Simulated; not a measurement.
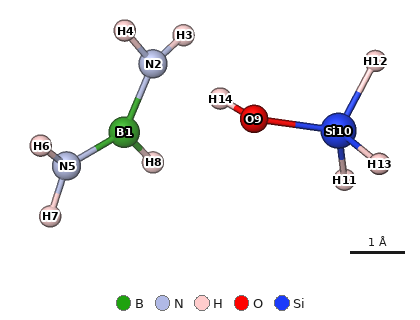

The structure as given in the input (ball-and-stick view, seen at a tilt; atoms are numbered from 1 in the order of the input). Bond lengths as drawn: B–H 1.22 Å, B–N 1.41 to 1.44 Å, H–N 1.02 Å, H–O 1.00 Å, H–Si 1.50 to 1.52 Å and O–Si 1.67 Å.

**BSiN2H9O: nudged elastic band (part 1 of 2)**

The run: nudged elastic band of BSiN2H9O. Method and program: RKS PBE/def2-SVP.

One setting was made poor on purpose. It belongs to a series of runs on one base structure; here: band between the two ends. Figures and captions count atoms from 1; the log counts them from 0 in places.

**The input**
```yaml
crystal:
  periodic: [false, false, false]
  atoms:
    - { symbol: B, position_ang: [0.295982, -0.608498, 0.082722] }
    - { symbol: "N", position_ang: [0.137843, -0.115686, 1.431278] }
    - { symbol: H, position_ang: [-0.694465, -0.386976, 1.957608] }
    - { symbol: H, position_ang: [0.94367, 0.013438, 2.049805] }
    - { symbol: "N", position_ang: [1.536167, -0.615576, -0.583831] }
    - { symbol: H, position_ang: [2.412343, -0.275883, -0.185529] }
    - { symbol: H, position_ang: [1.614695, -0.876293, -1.565022] }
    - { symbol: H, position_ang: [-0.698756, -0.99377, -0.503365] }
    - { symbol: O, position_ang: [-0.333568, 2.612171, 0.741843] }
    - { symbol: Si, position_ang: [-1.920276, 3.118975, 0.624356] }
    - { symbol: H, position_ang: [-2.733027, 2.31708, -0.37012] }
    - { symbol: H, position_ang: [-2.661945, 3.049589, 1.944906] }
    - { symbol: H, position_ang: [-1.894977, 4.552826, 0.17526] }
    - { symbol: H, position_ang: [-0.200086, 1.660304, 1.00459] }
basis:
  gaussian: { orbitals: def2-SVP }
hamiltonian:
  xc: pbe
neb:
  order_check: false
  images: 9
  f_tol: 0.5
  max_iterations: 60
  final_atoms:
    - { symbol: B, position_ang: [0.12953077, 0.4621487, -0.67902922] }
    - { symbol: "N", position_ang: [-0.54242274, 0.40939756, 2.27587556] }
    - { symbol: H, position_ang: [-1.2088074, -0.35999747, 2.43056531] }
    - { symbol: H, position_ang: [0.3516906, -0.0447086, 2.03945825] }
    - { symbol: "N", position_ang: [1.46473812, 0.03430304, -0.85436642] }
    - { symbol: H, position_ang: [1.70814093, -0.9216059, -1.10584363] }
    - { symbol: H, position_ang: [2.24873066, 0.68876127, -0.8671891] }
    - { symbol: H, position_ang: [-0.76292527, -0.3751849, -0.73474774] }
    - { symbol: O, position_ang: [-0.13195119, 1.79889517, -0.48177316] }
    - { symbol: Si, position_ang: [-1.46099657, 2.52270836, 0.26287647] }
    - { symbol: H, position_ang: [-2.62199739, 1.58684066, 0.45470643] }
    - { symbol: H, position_ang: [-1.0721017, 3.18881125, 1.55061804] }
    - { symbol: H, position_ang: [-1.89872927, 3.61392436, -0.68313036] }
    - { symbol: H, position_ang: [-0.39929955, 0.84740753, 3.19648057] }
  initial_path:
    images:
      - { positions_ang: [[0.295982, -0.608498, 0.082722], [0.137843, -0.115686, 1.431278], [-0.694465, -0.386976, 1.957608], [0.94367, 0.013438, 2.049805], [1.536167, -0.615576, -0.583831], [2.412343, -0.275883, -0.185529], [1.614695, -0.876293, -1.565022], [-0.698756, -0.99377, -0.503365], [-0.333568, 2.612171, 0.741843], [-1.920276, 3.118975, 0.624356], [-2.733027, 2.31708, -0.37012], [-2.661945, 3.049589, 1.944906], [-1.894977, 4.552826, 0.17526], [-0.200086, 1.660304, 1.00459]] }
      - { positions_ang: [[0.23362211, -0.48900047, 0.06868878], [0.10685283, -0.08990172, 1.52750255], [-0.73535038, -0.35689076, 2.05509297], [0.92772725, 0.06605984, 2.12778042], [1.49429761, -0.501138, -0.61930125], [2.28550235, -0.41512881, -0.34859198], [1.65050223, -0.52839468, -1.46214913], [-0.76815846, -0.79528408, -0.51935513], [-0.3074725, 2.41127617, 0.69967737], [-1.85707583, 2.99889931, 0.57134985], [-2.7132757, 2.19587099, -0.35362038], [-2.54437886, 3.02817878, 1.89092554], [-1.78072183, 4.38122569, 0.04843585], [-0.18847081, 1.54592873, 1.11806554]] }
      - { positions_ang: [[0.17126223, -0.36950294, 0.05465556], [0.07586266, -0.06411744, 1.6237271], [-0.77623576, -0.32680553, 2.15257794], [0.9117845, 0.11868169, 2.20575584], [1.45242822, -0.3867, -0.6547715], [2.15866169, -0.55437461, -0.51165496], [1.68630946, -0.18049636, -1.35927625], [-0.83756092, -0.59679815, -0.53534527], [-0.28137699, 2.21038133, 0.65751174], [-1.79387566, 2.87882363, 0.5183437], [-2.69352441, 2.07466198, -0.33712076], [-2.42681271, 3.00676855, 1.83694508], [-1.66646667, 4.20962538, -0.0783883], [-0.17685563, 1.43155347, 1.23154107]] }
      - { positions_ang: [[0.10890234, -0.25000541, 0.04062234], [0.04487248, -0.03833316, 1.71995165], [-0.81712114, -0.29672029, 2.25006291], [0.89584175, 0.17130353, 2.28373126], [1.41055883, -0.272262, -0.69024175], [2.03182104, -0.69362042, -0.67471793], [1.72211669, 0.16740196, -1.25640338], [-0.90696338, -0.39831223, -0.5513354], [-0.25528149, 2.0094865, 0.61534611], [-1.73067549, 2.75874794, 0.46533755], [-2.67377311, 1.95345298, -0.32062113], [-2.30924657, 2.98535833, 1.78296462], [-1.5522115, 4.03802507, -0.20521245], [-0.16524044, 1.3171782, 1.34501661]] }
      - { positions_ang: [[0.04654246, -0.13050788, 0.02658912], [0.01388231, -0.01254888, 1.81617621], [-0.85800652, -0.26663506, 2.34754788], [0.879899, 0.22392537, 2.36170669], [1.36868944, -0.157824, -0.725712], [1.90498038, -0.83286623, -0.83778091], [1.75792391, 0.51530028, -1.1535305], [-0.97636585, -0.19982631, -0.56732554], [-0.22918599, 1.80859166, 0.57318047], [-1.66747532, 2.63867226, 0.4123314], [-2.65402182, 1.83224397, -0.30412151], [-2.19168043, 2.96394811, 1.72898416], [-1.43795634, 3.86642476, -0.3320366], [-0.15362525, 1.20280293, 1.45849214]] }
      - { positions_ang: [[-0.01581743, -0.01101035, 0.0125559], [-0.01710786, 0.01323541, 1.91240076], [-0.89889189, -0.23654982, 2.44503285], [0.86395624, 0.27654721, 2.43968211], [1.32682004, -0.043386, -0.76118225], [1.77813973, -0.97211203, -1.00084389], [1.79373114, 0.86319861, -1.05065763], [-1.04576831, -0.00134038, -0.58331567], [-0.20309048, 1.60769683, 0.53101484], [-1.60427515, 2.51859657, 0.35932525], [-2.63427052, 1.71103496, -0.28762189], [-2.07411429, 2.94253788, 1.67500369], [-1.32370117, 3.69482445, -0.45886076], [-0.14201006, 1.08842767, 1.57196768]] }
      - { positions_ang: [[0.01325221, 0.08362146, -0.12576112], [-0.12217084, 0.09246784, 1.98509572], [-0.960875, -0.26123935, 2.44213934], [0.76150312, 0.21229605, 2.35963734], [1.35440366, -0.02784819, -0.77981908], [1.76413997, -0.96201081, -1.02184384], [1.88473104, 0.82831114, -1.01396392], [-0.9891997, -0.07610929, -0.61360208], [-0.18886262, 1.6459365, 0.32845724], [-1.57561943, 2.51941893, 0.34003549], [-2.63181589, 1.6861961, -0.13915623], [-1.87371177, 2.99179256, 1.65012656], [-1.43870679, 3.67864443, -0.50371468], [-0.19346796, 1.04022364, 1.89687026]] }
      - { positions_ang: [[0.04232185, 0.17825327, -0.26407815], [-0.22723381, 0.17170027, 2.05779068], [-1.0228581, -0.28592888, 2.43924584], [0.65904999, 0.14804489, 2.27959257], [1.38198728, -0.01231038, -0.79845592], [1.75014021, -0.95190958, -1.04284379], [1.97573095, 0.79342367, -0.97727022], [-0.93263109, -0.15087819, -0.6438885], [-0.17463476, 1.68417617, 0.12589964], [-1.54696372, 2.52024129, 0.32074574], [-2.62936127, 1.66135724, 0.00930944], [-1.67330925, 3.04104723, 1.62524943], [-1.55371241, 3.66246441, -0.5485686], [-0.24492586, 0.99201961, 2.22177284]] }
      - { positions_ang: [[0.07139149, 0.27288508, -0.40239517], [-0.33229679, 0.2509327, 2.13048564], [-1.0848412, -0.31061841, 2.43635233], [0.55659686, 0.08379372, 2.19954779], [1.40957089, 0.00322742, -0.81709275], [1.73614045, -0.94180835, -1.06384374], [2.06673085, 0.75853621, -0.94057651], [-0.87606248, -0.2256471, -0.67417491], [-0.16040691, 1.72241584, -0.07665796], [-1.518308, 2.52106365, 0.30145598], [-2.62690664, 1.63651838, 0.1577751], [-1.47290673, 3.0903019, 1.6003723], [-1.66871803, 3.64628439, -0.59342252], [-0.29638376, 0.94381558, 2.54667541]] }
      - { positions_ang: [[0.10046113, 0.36751689, -0.54071219], [-0.43735977, 0.33016513, 2.2031806], [-1.1468243, -0.33530794, 2.43345882], [0.45414373, 0.01954256, 2.11950302], [1.43715451, 0.01876523, -0.83572959], [1.72214069, -0.93170713, -1.08484369], [2.15773075, 0.72364874, -0.9038828], [-0.81949388, -0.300416, -0.70446132], [-0.14617905, 1.7606555, -0.27921556], [-1.48965229, 2.521886, 0.28216623], [-2.62445201, 1.61167952, 0.30624076], [-1.27250421, 3.13955657, 1.57549517], [-1.78372365, 3.63010437, -0.63827644], [-0.34784165, 0.89561155, 2.87157799]] }
      - { positions_ang: [[0.12953077, 0.4621487, -0.67902922], [-0.54242274, 0.40939756, 2.27587556], [-1.2088074, -0.35999747, 2.43056531], [0.3516906, -0.0447086, 2.03945825], [1.46473812, 0.03430304, -0.85436642], [1.70814093, -0.9216059, -1.10584363], [2.24873066, 0.68876127, -0.8671891], [-0.76292527, -0.3751849, -0.73474774], [-0.13195119, 1.79889517, -0.48177316], [-1.46099657, 2.52270836, 0.26287647], [-2.62199739, 1.58684066, 0.45470643], [-1.0721017, 3.18881125, 1.55061804], [-1.89872927, 3.61392436, -0.68313036], [-0.39929955, 0.84740753, 3.19648057]] }
```

Launch command:
```bash
dft run input.yaml --threads 4 --pin off --max-ram 5120MiB --backend cpu --events-out ev --progress --plain --runs-dir out
```

**Log**
```
Engine: dft, x86_64-unknown-linux-gnu
Functional definition: PBE
  parameter kappa = 0.804
  parameter beta = 0.06672455060314922
  exchange = pbe_x(kappa = kappa, mu = beta*pi^2/3)
  correlation = pbe_c(beta = beta)
1359 factors; their error is unknown
mean field evaluation 1: about -13696.8544 eV, gradient 8.9e1 eV
mean field evaluation 2: about -13646.2299 eV, gradient 1.7e2 eV
mean field evaluation 4: about -13711.9972 eV, gradient 1.6e1 eV
mean field evaluation 8: about -13712.4682 eV, gradient 1.4e-1 eV
mean field evaluation 16: about -13712.3973 eV, gradient 1.2e-3 eV
mean field -13712.39729580 eV, -503.9213060240 hartree, gradient 1.4e-5 eV, S^2 0.000000; 0 other end points of the search recorded, 0 dependent functions left out
the calculation of the forces begins
reference -13712.39734191 eV, -503.9213077184 hartree; 25, 25 occupied and 94, 94 virtual orbitals, 1359 factors
1359 factors; their error is unknown
mean field evaluation 32: about -13712.4955 eV, gradient 4.1e-2 eV
mean field -13712.49547178 eV, -503.9249139246 hartree, gradient 6.8e-5 eV, S^2 0.000000; 0 other end points of the search recorded, 0 dependent functions left out
[... from here on the field's lines of each further geometry are left out, up to the last ...]
NEB iter   1: max|band force component| = 3.775e1 eV/Å  barrier→ = 7.8936 eV  barrier← = 7.9918 eV  Δτ_max = 0.2000 Å  (320 SCF iters)
NEB iter   2: max|band force component| = 3.717e0 eV/Å  barrier→ = 1.8224 eV  barrier← = 1.9206 eV  Δτ_max = 0.2000 Å  (318 SCF iters)
NEB iter   3: max|band force component| = 1.863e0 eV/Å  barrier→ = 1.2686 eV  barrier← = 1.3668 eV  Δτ_max = 0.2000 Å  (285 SCF iters)
NEB iter   4: max|band force component| = 1.214e0 eV/Å  barrier→ = 1.1603 eV  barrier← = 1.2585 eV  Δτ_max = 0.2000 Å  (278 SCF iters)
NEB iter   5: max|band force component| = 1.134e0 eV/Å  barrier→ = 1.0366 eV  barrier← = 1.1348 eV  Δτ_max = 0.1968 Å  (273 SCF iters)
NEB iter   6: max|band force component| = 7.390e-1 eV/Å  barrier→ = 1.0174 eV  barrier← = 1.1155 eV  Δτ_max = 0.2000 Å  (264 SCF iters)
NEB iter   7: max|band force component| = 1.537e0 eV/Å  barrier→ = 1.0216 eV  barrier← = 1.1198 eV  Δτ_max = 0.0933 Å  (266 SCF iters)
the calculation of the forces begins
reference -13712.47978477 eV, -503.9243374375 hartree; 25, 25 occupied and 94, 94 virtual orbitals, 1359 factors
1359 factors; their error is unknown
mean field -13711.40201077 eV, -503.8847299738 hartree, gradient 1.2e-5 eV, S^2 0.000000; 1 other end points of the search recorded, 0 dependent functions left out
the calculation of the forces begins
reference -13711.40205402 eV, -503.8847315631 hartree; 25, 25 occupied and 94, 94 virtual orbitals, 1359 factors
NEB iter   8: max|band force component| = 3.456e-1 eV/Å  barrier→ = 0.9953 eV  barrier← = 1.0935 eV  CI = image 4  Δτ_max = 0.0000 Å  (538 SCF iters)
```

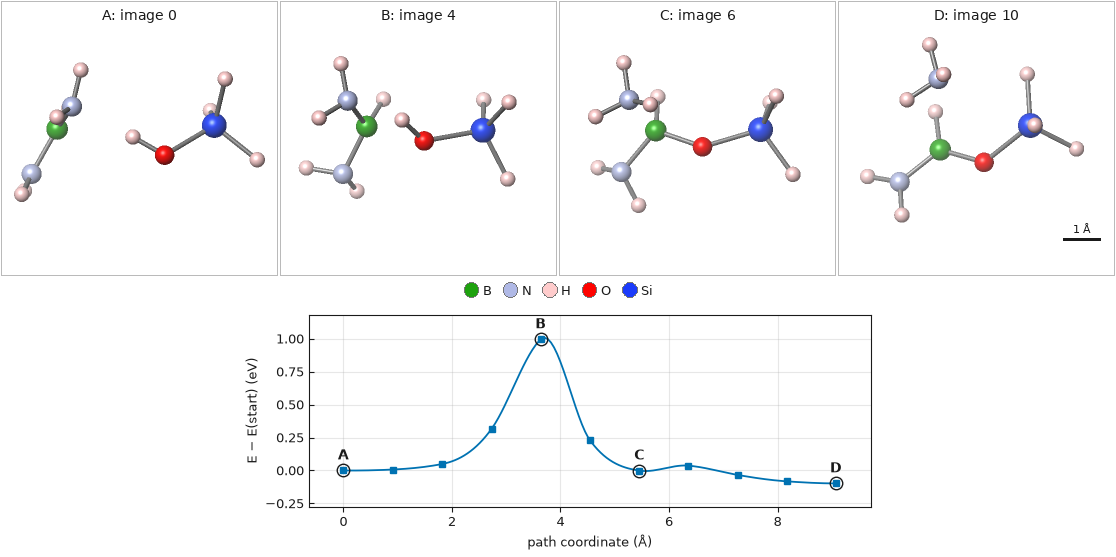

Images of the last band (counted from 0; ball-and-stick, seen at a tilt) above the energy along the path; the line is a cubic interpolation that uses the forces. The highest image is number 4, 0.995 eV above the start and 1.093 eV above the end (the climbing image); the end lies 0.098 eV below the start. A further maximum stands at image 7, 0.037 eV from the start, so the path isn't one elementary step. The path is 9.08 Å long. The band converged in 8 iterations.

The PBE/def2-SVP path search behind this (14 atoms in its input) took 2.2 min (wall time) on 4 threads of Intel Xeon Platinum 8259CL (Skylake/Cascade Lake), with a peak memory of 0.19 GiB. The host was shared with other jobs. The program was a development build.
